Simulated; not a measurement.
## Molecular dynamics of SiH6S (part 1 of 3)

- system: SiH6S
- method: RKS B3LYP/def2-SVP

It belongs to a series of runs on one base structure; here: dynamics from the highest image of the converged band.

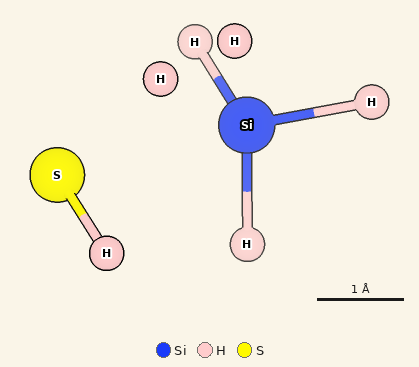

Fig. 1: The structure as given in the input (ball-and-stick view, seen at an oblique angle). Bond lengths as drawn: H–S 1.35 Å and H–Si 1.48 to 1.50 Å.

**Input file**
```yaml
crystal:
  periodic: [false, false, false]
  atoms:
    - { symbol: Si, position_ang: [-0.188752, 0.003164, -0.137562] }
    - { symbol: H, position_ang: [-0.172453, 0.205451, 1.592553] }
    - { symbol: H, position_ang: [1.203506, -0.509367, 0.104531] }
    - { symbol: H, position_ang: [-0.178115, 1.446175, -0.472724] }
    - { symbol: H, position_ang: [-0.64758, -0.861089, -1.268586] }
    - { symbol: S, position_ang: [-2.623695, -0.001817, 0.694929] }
    - { symbol: H, position_ang: [-2.613252, -1.332619, 0.948817] }
    - { symbol: H, position_ang: [-1.15396, 0.177301, 1.529041] }
basis:
  gaussian: { orbitals: def2-SVP }
hamiltonian:
  xc: b3lyp
md:
  timestep: 0.5
  n_steps: 200
  ensemble: nve
  temperature: 300.0
  initial_velocities: maxwell_boltzmann
  seed: 6077
```

Machine: 1 thread of Arm Neoverse V1, 24 GiB of memory available, shared host.

Launched with:
```bash
dft run input.yaml --threads 1 --pin off --max-ram 2048MiB --backend cpu --events-out ev --progress --plain --runs-dir out
```

**The program's output**
```
Engine: dft, aarch64-unknown-linux-gnu
Functional definition: B3LYP
  parameter a0 = 0.2
  parameter ax = 0.72
  parameter ac = 0.81
  exchange = (1 - a0 - ax)*slater_x + ax*b88_x + a0*exact_x
  correlation = (1 - ac)*vwn_rpa_c + ac*lyp_c
680 factors; integrals over basis functions are off by at most 5.6e-4 eV
mean field evaluation 1: about -18802.8809 eV, gradient 1.2e1 eV
mean field evaluation 2: about -18803.0836 eV, gradient 1.0e1 eV
mean field evaluation 4: about -18803.3712 eV, gradient 5.1e-1 eV
mean field evaluation 8: about -18803.3728 eV, gradient 4.0e-3 eV
mean field -18803.37281282 eV, -691.0112054874 hartree, gradient 1.9e-5 eV, S^2 0.000000; 0 other end points of the search recorded, 0 dependent functions left out
the calculation of the forces begins
reference -18803.37303619 eV, -691.0112136961 hartree; 18, 18 occupied and 48, 48 virtual orbitals, 680 factors
md step     0: t =     0.00 fs  T =   300.0 K  F+E_penalty+E_count = -18803.37281282 eV  E_kin = 0.232668 eV  conserved = -18803.14014483 eV  (21 SCF iters)
these checks for a lower state are left out or cut short: starts, cluster_reference, orbital_swaps, neighbouring_geometries, increment
680 factors; integrals over basis functions are off by at most 5.8e-4 eV
mean field evaluation 16: about -18803.3681 eV, gradient 1.6e-2 eV
mean field -18803.36805395 eV, -691.0110306021 hartree, gradient 3.6e-5 eV, S^2 0.000000; 0 other end points of the search recorded, 0 dependent functions left out
the calculation of the forces begins
reference -18803.36827705 eV, -691.0110388007 hartree; 18, 18 occupied and 48, 48 virtual orbitals, 680 factors
md step     1: t =     0.50 fs  T =   293.9 K  F+E_penalty+E_count = -18803.36805395 eV  E_kin = 0.227973 eV  conserved = -18803.14008104 eV  (23 SCF iters)
[... from here on the SCF iterations and repeated set-up lines of each step are left out, up to the last step ...]
md step     2: t =     1.00 fs  T =   276.5 K  F+E_penalty+E_count = -18803.35437663 eV  E_kin = 0.214448 eV  conserved = -18803.13992858 eV  (23 SCF iters)
md step     3: t =     1.50 fs  T =   250.7 K  F+E_penalty+E_count = -18803.33413756 eV  E_kin = 0.194418 eV  conserved = -18803.13971995 eV  (23 SCF iters)
md step     4: t =     2.00 fs  T =   220.6 K  F+E_penalty+E_count = -18803.31060157 eV  E_kin = 0.171109 eV  conserved = -18803.13949274 eV  (23 SCF iters)
md step     5: t =     2.50 fs  T =   190.9 K  F+E_penalty+E_count = -18803.28733408 eV  E_kin = 0.148048 eV  conserved = -18803.13928656 eV  (24 SCF iters)
md step     6: t =     3.00 fs  T =   165.6 K  F+E_penalty+E_count = -18803.26758011 eV  E_kin = 0.128445 eV  conserved = -18803.13913492 eV  (24 SCF iters)
md step     7: t =     3.50 fs  T =   147.9 K  F+E_penalty+E_count = -18803.25373323 eV  E_kin = 0.114673 eV  conserved = -18803.13906006 eV  (23 SCF iters)
md step     8: t =     4.00 fs  T =   139.1 K  F+E_penalty+E_count = -18803.24697762 eV  E_kin = 0.107907 eV  conserved = -18803.13907030 eV  (23 SCF iters)
md step     9: t =     4.50 fs  T =   139.3 K  F+E_penalty+E_count = -18803.24715931 eV  E_kin = 0.108002 eV  conserved = -18803.13915773 eV  (24 SCF iters)
md step    10: t =     5.00 fs  T =   146.5 K  F+E_penalty+E_count = -18803.25290876 eV  E_kin = 0.113608 eV  conserved = -18803.13930056 eV  (24 SCF iters)
md step    11: t =     5.50 fs  T =   158.0 K  F+E_penalty+E_count = -18803.26198510 eV  E_kin = 0.122518 eV  conserved = -18803.13946739 eV  (23 SCF iters)
md step    12: t =     6.00 fs  T =   170.4 K  F+E_penalty+E_count = -18803.27177884 eV  E_kin = 0.132158 eV  conserved = -18803.13962125 eV  (23 SCF iters)
md step    13: t =     6.50 fs  T =   180.7 K  F+E_penalty+E_count = -18803.27989601 eV  E_kin = 0.140170 eV  conserved = -18803.13972562 eV  (23 SCF iters)
md step    14: t =     7.00 fs  T =   186.9 K  F+E_penalty+E_count = -18803.28473590 eV  E_kin = 0.144984 eV  conserved = -18803.13975183 eV  (23 SCF iters)
md step    15: t =     7.50 fs  T =   188.6 K  F+E_penalty+E_count = -18803.28595944 eV  E_kin = 0.146278 eV  conserved = -18803.13968139 eV  (23 SCF iters)
md step    16: t =     8.00 fs  T =   187.3 K  F+E_penalty+E_count = -18803.28475531 eV  E_kin = 0.145238 eV  conserved = -18803.13951739 eV  (21 SCF iters)
md step    17: t =     8.50 fs  T =   186.3 K  F+E_penalty+E_count = -18803.28378519 eV  E_kin = 0.144499 eV  conserved = -18803.13928585 eV  (22 SCF iters)
md step    18: t =     9.00 fs  T =   190.5 K  F+E_penalty+E_count = -18803.28676885 eV  E_kin = 0.147736 eV  conserved = -18803.13903287 eV  (23 SCF iters)
md step    19: t =     9.50 fs  T =   205.0 K  F+E_penalty+E_count = -18803.29776588 eV  E_kin = 0.158952 eV  conserved = -18803.13881341 eV  (23 SCF iters)
md step    20: t =    10.00 fs  T =   234.2 K  F+E_penalty+E_count = -18803.32033661 eV  E_kin = 0.181662 eV  conserved = -18803.13867490 eV  (23 SCF iters)
md step    21: t =    10.50 fs  T =   281.3 K  F+E_penalty+E_count = -18803.35682227 eV  E_kin = 0.218175 eV  conserved = -18803.13864775 eV  (23 SCF iters)
md step    22: t =    11.00 fs  T =   347.0 K  F+E_penalty+E_count = -18803.40789813 eV  E_kin = 0.269151 eV  conserved = -18803.13874707 eV  (23 SCF iters)
md step    23: t =    11.50 fs  T =   429.9 K  F+E_penalty+E_count = -18803.47237587 eV  E_kin = 0.333390 eV  conserved = -18803.13898589 eV  (23 SCF iters)
md step    24: t =    12.00 fs  T =   525.7 K  F+E_penalty+E_count = -18803.54706965 eV  E_kin = 0.407680 eV  conserved = -18803.13938969 eV  (23 SCF iters)
md step    25: t =    12.50 fs  T =   627.3 K  F+E_penalty+E_count = -18803.62653366 eV  E_kin = 0.486542 eV  conserved = -18803.13999172 eV  (22 SCF iters)
md step    26: t =    13.00 fs  T =   724.5 K  F+E_penalty+E_count = -18803.70273018 eV  E_kin = 0.561928 eV  conserved = -18803.14080189 eV  (22 SCF iters)
md step    27: t =    13.50 fs  T =   803.8 K  F+E_penalty+E_count = -18803.76513224 eV  E_kin = 0.623403 eV  conserved = -18803.14172968 eV  (22 SCF iters)
md step    28: t =    14.00 fs  T =   850.8 K  F+E_penalty+E_count = -18803.80231771 eV  E_kin = 0.659819 eV  conserved = -18803.14249886 eV  (21 SCF iters)
md step    29: t =    14.50 fs  T =   855.6 K  F+E_penalty+E_count = -18803.80620456 eV  E_kin = 0.663569 eV  conserved = -18803.14263563 eV  (21 SCF iters)
md step    30: t =    15.00 fs  T =   821.5 K  F+E_penalty+E_count = -18803.77879799 eV  E_kin = 0.637101 eV  conserved = -18803.14169660 eV  (21 SCF iters)
md step    31: t =    15.50 fs  T =   771.2 K  F+E_penalty+E_count = -18803.73787527 eV  E_kin = 0.598107 eV  conserved = -18803.13976781 eV  (21 SCF iters)
md step    32: t =    16.00 fs  T =   743.7 K  F+E_penalty+E_count = -18803.71459834 eV  E_kin = 0.576778 eV  conserved = -18803.13782078 eV  (21 SCF iters)
md step    33: t =    16.50 fs  T =   775.7 K  F+E_penalty+E_count = -18803.73881666 eV  E_kin = 0.601617 eV  conserved = -18803.13720015 eV  (21 SCF iters)
md step    34: t =    17.00 fs  T =   878.7 K  F+E_penalty+E_count = -18803.81991756 eV  E_kin = 0.681521 eV  conserved = -18803.13839621 eV  (21 SCF iters)
md step    35: t =    17.50 fs  T =  1030.9 K  F+E_penalty+E_count = -18803.94006556 eV  E_kin = 0.799524 eV  conserved = -18803.14054146 eV  (22 SCF iters)
md step    36: t =    18.00 fs  T =  1191.6 K  F+E_penalty+E_count = -18804.06649847 eV  E_kin = 0.924178 eV  conserved = -18803.14232014 eV  (22 SCF iters)
md step    37: t =    18.50 fs  T =  1325.0 K  F+E_penalty+E_count = -18804.17065782 eV  E_kin = 1.027603 eV  conserved = -18803.14305474 eV  (22 SCF iters)
md step    38: t =    19.00 fs  T =  1413.2 K  F+E_penalty+E_count = -18804.23891539 eV  E_kin = 1.096054 eV  conserved = -18803.14286151 eV  (22 SCF iters)
md step    39: t =    19.50 fs  T =  1456.6 K  F+E_penalty+E_count = -18804.27184307 eV  E_kin = 1.129655 eV  conserved = -18803.14218775 eV  (22 SCF iters)
md step    40: t =    20.00 fs  T =  1465.6 K  F+E_penalty+E_count = -18804.27808123 eV  E_kin = 1.136670 eV  conserved = -18803.14141082 eV  (22 SCF iters)
md step    41: t =    20.50 fs  T =  1454.4 K  F+E_penalty+E_count = -18804.26868564 eV  E_kin = 1.127966 eV  conserved = -18803.14071948 eV  (22 SCF iters)
md step    42: t =    21.00 fs  T =  1436.2 K  F+E_penalty+E_count = -18804.25400505 eV  E_kin = 1.113835 eV  conserved = -18803.14017009 eV  (22 SCF iters)
md step    43: t =    21.50 fs  T =  1421.9 K  F+E_penalty+E_count = -18804.24253403 eV  E_kin = 1.102767 eV  conserved = -18803.13976673 eV  (22 SCF iters)
md step    44: t =    22.00 fs  T =  1419.8 K  F+E_penalty+E_count = -18804.24064901 eV  E_kin = 1.101146 eV  conserved = -18803.13950278 eV  (22 SCF iters)
md step    45: t =    22.50 fs  T =  1435.4 K  F+E_penalty+E_count = -18804.25258094 eV  E_kin = 1.113209 eV  conserved = -18803.13937183 eV  (22 SCF iters)
md step    46: t =    23.00 fs  T =  1471.3 K  F+E_penalty+E_count = -18804.28046716 eV  E_kin = 1.141109 eV  conserved = -18803.13935772 eV  (22 SCF iters)
md step    47: t =    23.50 fs  T =  1528.1 K  F+E_penalty+E_count = -18804.32455529 eV  E_kin = 1.185117 eV  conserved = -18803.13943876 eV  (21 SCF iters)
md step    48: t =    24.00 fs  T =  1603.9 K  F+E_penalty+E_count = -18804.38352211 eV  E_kin = 1.243924 eV  conserved = -18803.13959765 eV  (20 SCF iters)
md step    49: t =    24.50 fs  T =  1695.4 K  F+E_penalty+E_count = -18804.45474312 eV  E_kin = 1.314907 eV  conserved = -18803.13983600 eV  (22 SCF iters)
md step    50: t =    25.00 fs  T =  1797.6 K  F+E_penalty+E_count = -18804.53430291 eV  E_kin = 1.394127 eV  conserved = -18803.14017558 eV  (22 SCF iters)
md step    51: t =    25.50 fs  T =  1903.3 K  F+E_penalty+E_count = -18804.61673254 eV  E_kin = 1.476094 eV  conserved = -18803.14063897 eV  (22 SCF iters)
md step    52: t =    26.00 fs  T =  2003.2 K  F+E_penalty+E_count = -18804.69479466 eV  E_kin = 1.553592 eV  conserved = -18803.14120302 eV  (21 SCF iters)
md step    53: t =    26.50 fs  T =  2086.5 K  F+E_penalty+E_count = -18804.75996046 eV  E_kin = 1.618212 eV  conserved = -18803.14174884 eV  (20 SCF iters)
md step    54: t =    27.00 fs  T =  2143.3 K  F+E_penalty+E_count = -18804.80430435 eV  E_kin = 1.662271 eV  conserved = -18803.14203366 eV  (20 SCF iters)
md step    55: t =    27.50 fs  T =  2169.3 K  F+E_penalty+E_count = -18804.82413982 eV  E_kin = 1.682395 eV  conserved = -18803.14174500 eV  (21 SCF iters)
md step    56: t =    28.00 fs  T =  2170.9 K  F+E_penalty+E_count = -18804.82439715 eV  E_kin = 1.683676 eV  conserved = -18803.14072092 eV  (21 SCF iters)
md step    57: t =    28.50 fs  T =  2167.8 K  F+E_penalty+E_count = -18804.82053279 eV  E_kin = 1.681277 eV  conserved = -18803.13925618 eV  (21 SCF iters)
md step    58: t =    29.00 fs  T =  2186.4 K  F+E_penalty+E_count = -18804.83383192 eV  E_kin = 1.695669 eV  conserved = -18803.13816292 eV  (21 SCF iters)
md step    59: t =    29.50 fs  T =  2245.4 K  F+E_penalty+E_count = -18804.87972463 eV  E_kin = 1.741464 eV  conserved = -18803.13826101 eV  (21 SCF iters)
md step    60: t =    30.00 fs  T =  2342.5 K  F+E_penalty+E_count = -18804.95639752 eV  E_kin = 1.816758 eV  conserved = -18803.13963908 eV  (22 SCF iters)
md step    61: t =    30.50 fs  T =  2452.6 K  F+E_penalty+E_count = -18805.04367629 eV  E_kin = 1.902147 eV  conserved = -18803.14152927 eV  (21 SCF iters)
md step    62: t =    31.00 fs  T =  2541.2 K  F+E_penalty+E_count = -18805.11381121 eV  E_kin = 1.970846 eV  conserved = -18803.14296531 eV  (21 SCF iters)
md step    63: t =    31.50 fs  T =  2581.3 K  F+E_penalty+E_count = -18805.14534905 eV  E_kin = 2.001916 eV  conserved = -18803.14343327 eV  (21 SCF iters)
md step    64: t =    32.00 fs  T =  2563.2 K  F+E_penalty+E_count = -18805.13090760 eV  E_kin = 1.987924 eV  conserved = -18803.14298337 eV  (25 SCF iters)
md step    65: t =    32.50 fs  T =  2494.9 K  F+E_penalty+E_count = -18805.07689333 eV  E_kin = 1.934930 eV  conserved = -18803.14196301 eV  (26 SCF iters)
md step    66: t =    33.00 fs  T =  2395.5 K  F+E_penalty+E_count = -18804.99858326 eV  E_kin = 1.857821 eV  conserved = -18803.14076179 eV  (26 SCF iters)
md step    67: t =    33.50 fs  T =  2288.2 K  F+E_penalty+E_count = -18804.91428959 eV  E_kin = 1.774601 eV  conserved = -18803.13968872 eV  (26 SCF iters)
md step    68: t =    34.00 fs  T =  2194.1 K  F+E_penalty+E_count = -18804.84056770 eV  E_kin = 1.701629 eV  conserved = -18803.13893850 eV  (26 SCF iters)
md step    69: t =    34.50 fs  T =  2128.2 K  F+E_penalty+E_count = -18804.78912635 eV  E_kin = 1.650541 eV  conserved = -18803.13858486 eV  (26 SCF iters)
md step    70: t =    35.00 fs  T =  2097.8 K  F+E_penalty+E_count = -18804.76558150 eV  E_kin = 1.626987 eV  conserved = -18803.13859458 eV  (26 SCF iters)
md step    71: t =    35.50 fs  T =  2103.0 K  F+E_penalty+E_count = -18804.76988000 eV  E_kin = 1.631021 eV  conserved = -18803.13885865 eV  (26 SCF iters)
md step    72: t =    36.00 fs  T =  2138.7 K  F+E_penalty+E_count = -18804.79790510 eV  E_kin = 1.658664 eV  conserved = -18803.13924138 eV  (27 SCF iters)
md step    73: t =    36.50 fs  T =  2197.0 K  F+E_penalty+E_count = -18804.84352327 eV  E_kin = 1.703892 eV  conserved = -18803.13963103 eV  (28 SCF iters)
md step    74: t =    37.00 fs  T =  2269.8 K  F+E_penalty+E_count = -18804.90033126 eV  E_kin = 1.760366 eV  conserved = -18803.13996515 eV  (27 SCF iters)
md step    75: t =    37.50 fs  T =  2349.8 K  F+E_penalty+E_count = -18804.96265584 eV  E_kin = 1.822417 eV  conserved = -18803.14023879 eV  (27 SCF iters)
md step    76: t =    38.00 fs  T =  2430.8 K  F+E_penalty+E_count = -18805.02570422 eV  E_kin = 1.885212 eV  conserved = -18803.14049244 eV  (27 SCF iters)
md step    77: t =    38.50 fs  T =  2506.9 K  F+E_penalty+E_count = -18805.08506255 eV  E_kin = 1.944285 eV  conserved = -18803.14077799 eV  (26 SCF iters)
md step    78: t =    39.00 fs  T =  2572.1 K  F+E_penalty+E_count = -18805.13596241 eV  E_kin = 1.994829 eV  conserved = -18803.14113370 eV  (23 SCF iters)
md step    79: t =    39.50 fs  T =  2619.1 K  F+E_penalty+E_count = -18805.17280294 eV  E_kin = 2.031265 eV  conserved = -18803.14153746 eV  (25 SCF iters)
md step    80: t =    40.00 fs  T =  2640.3 K  F+E_penalty+E_count = -18805.18957762 eV  E_kin = 2.047713 eV  conserved = -18803.14186434 eV  (25 SCF iters)
md step    81: t =    40.50 fs  T =  2630.3 K  F+E_penalty+E_count = -18805.18181062 eV  E_kin = 2.039939 eV  conserved = -18803.14187115 eV  (25 SCF iters)
md step    82: t =    41.00 fs  T =  2590.2 K  F+E_penalty+E_count = -18805.15012386 eV  E_kin = 2.008848 eV  conserved = -18803.14127583 eV  (23 SCF iters)
md step    83: t =    41.50 fs  T =  2532.5 K  F+E_penalty+E_count = -18805.10411293 eV  E_kin = 1.964121 eV  conserved = -18803.13999229 eV  (24 SCF iters)
md step    84: t =    42.00 fs  T =  2481.7 K  F+E_penalty+E_count = -18805.06311737 eV  E_kin = 1.924702 eV  conserved = -18803.13841570 eV  (24 SCF iters)
md step    85: t =    42.50 fs  T =  2466.2 K  F+E_penalty+E_count = -18805.05012005 eV  E_kin = 1.912718 eV  conserved = -18803.13740227 eV  (25 SCF iters)
md step    86: t =    43.00 fs  T =  2503.7 K  F+E_penalty+E_count = -18805.07950043 eV  E_kin = 1.941806 eV  conserved = -18803.13769409 eV  (25 SCF iters)
md step    87: t =    43.50 fs  T =  2588.5 K  F+E_penalty+E_count = -18805.14677137 eV  E_kin = 2.007541 eV  conserved = -18803.13923078 eV  (25 SCF iters)
md step    88: t =    44.00 fs  T =  2692.7 K  F+E_penalty+E_count = -18805.22951195 eV  E_kin = 2.088343 eV  conserved = -18803.14116865 eV  (25 SCF iters)
md step    89: t =    44.50 fs  T =  2780.7 K  F+E_penalty+E_count = -18805.29921811 eV  E_kin = 2.156627 eV  conserved = -18803.14259159 eV  (25 SCF iters)
md step    90: t =    45.00 fs  T =  2825.6 K  F+E_penalty+E_count = -18805.33449315 eV  E_kin = 2.191401 eV  conserved = -18803.14309170 eV  (25 SCF iters)
md step    91: t =    45.50 fs  T =  2816.8 K  F+E_penalty+E_count = -18805.32735152 eV  E_kin = 2.184566 eV  conserved = -18803.14278546 eV  (25 SCF iters)
md step    92: t =    46.00 fs  T =  2759.2 K  F+E_penalty+E_count = -18805.28196540 eV  E_kin = 2.139946 eV  conserved = -18803.14201941 eV  (25 SCF iters)
md step    93: t =    46.50 fs  T =  2667.3 K  F+E_penalty+E_count = -18805.20977612 eV  E_kin = 2.068658 eV  conserved = -18803.14111770 eV  (26 SCF iters)
md step    94: t =    47.00 fs  T =  2558.6 K  F+E_penalty+E_count = -18805.12463602 eV  E_kin = 1.984350 eV  conserved = -18803.14028625 eV  (26 SCF iters)
md step    95: t =    47.50 fs  T =  2449.8 K  F+E_penalty+E_count = -18805.03958083 eV  E_kin = 1.899967 eV  conserved = -18803.13961379 eV  (26 SCF iters)
md step    96: t =    48.00 fs  T =  2354.7 K  F+E_penalty+E_count = -18804.96532207 eV  E_kin = 1.826207 eV  conserved = -18803.13911514 eV  (26 SCF iters)
md step    97: t =    48.50 fs  T =  2283.6 K  F+E_penalty+E_count = -18804.90987262 eV  E_kin = 1.771093 eV  conserved = -18803.13877978 eV  (23 SCF iters)
md step    98: t =    49.00 fs  T =  2243.6 K  F+E_penalty+E_count = -18804.87861988 eV  E_kin = 1.740020 eV  conserved = -18803.13860014 eV  (26 SCF iters)
md step    99: t =    49.50 fs  T =  2238.2 K  F+E_penalty+E_count = -18804.87440516 eV  E_kin = 1.735827 eV  conserved = -18803.13857860 eV  (26 SCF iters)
md step   100: t =    50.00 fs  T =  2267.7 K  F+E_penalty+E_count = -18804.89749256 eV  E_kin = 1.758774 eV  conserved = -18803.13871884 eV  (26 SCF iters)
md step   101: t =    50.50 fs  T =  2329.3 K  F+E_penalty+E_count = -18804.94553676 eV  E_kin = 1.806521 eV  conserved = -18803.13901588 eV  (26 SCF iters)
md step   102: t =    51.00 fs  T =  2416.6 K  F+E_penalty+E_count = -18805.01368297 eV  E_kin = 1.874228 eV  conserved = -18803.13945486 eV  (26 SCF iters)
md step   103: t =    51.50 fs  T =  2520.5 K  F+E_penalty+E_count = -18805.09482411 eV  E_kin = 1.954808 eV  conserved = -18803.14001599 eV  (26 SCF iters)
md step   104: t =    52.00 fs  T =  2629.4 K  F+E_penalty+E_count = -18805.17995634 eV  E_kin = 2.039281 eV  conserved = -18803.14067567 eV  (26 SCF iters)
md step   105: t =    52.50 fs  T =  2729.9 K  F+E_penalty+E_count = -18805.25863094 eV  E_kin = 2.117238 eV  conserved = -18803.14139276 eV  (26 SCF iters)
md step   106: t =    53.00 fs  T =  2807.8 K  F+E_penalty+E_count = -18805.31971315 eV  E_kin = 2.177638 eV  conserved = -18803.14207474 eV  (26 SCF iters)
md step   107: t =    53.50 fs  T =  2850.1 K  F+E_penalty+E_count = -18805.35292332 eV  E_kin = 2.210385 eV  conserved = -18803.14253782 eV  (26 SCF iters)
```

The B3LYP/def2-SVP dynamics run behind this (8 atoms in its input) took 5.9 min on one thread of Arm Neoverse V1. The machine was shared, and the program was a development build.
